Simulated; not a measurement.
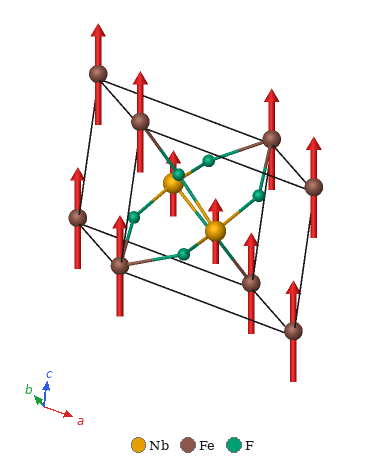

Structure drawing (ball-and-stick), viewed slightly off an axis. The cell (the run's own, in a reduced setting) is outlined; an atom on or near a face, edge or corner is repeated at each equivalent position. Arrows are the site magnetic moments above 0.25 μB (those induced on non-metal atoms are left out); longer means larger, and red and blue are up and down (without spin-orbit coupling the axis itself is arbitrary).

This is a metastable state, 2 meV/atom above the lowest found for NbFeF6. Theory: DFT, PAW plane waves, r2SCAN+U. Numerical settings: E_cut = 500 eV, k-points about 0.35 Å⁻¹ apart, cold smearing of 0.13 eV, U_eff = 6.62 eV on Fe d, U_eff = 0.62 eV on Nb d, collinear spins.

Q: Read the magnetic state from the picture.

A: Ferromagnetic (within this cell). Site moments: 1 Nb +0.5 μB and 1 Fe +3.5 μB. The net spin moment of the whole cell is 5.0 μB, including what lies between the atoms and on sites without an arrow.

Shown is a known structure type with the cell strained and the atoms shaken on purpose, as it stood before any relaxation. It was run through an electronic-structure code as a DFT input.

The run behind this (8 atoms in its input) needed 3.8 min on one thread (processor not recorded). The program was a development build.
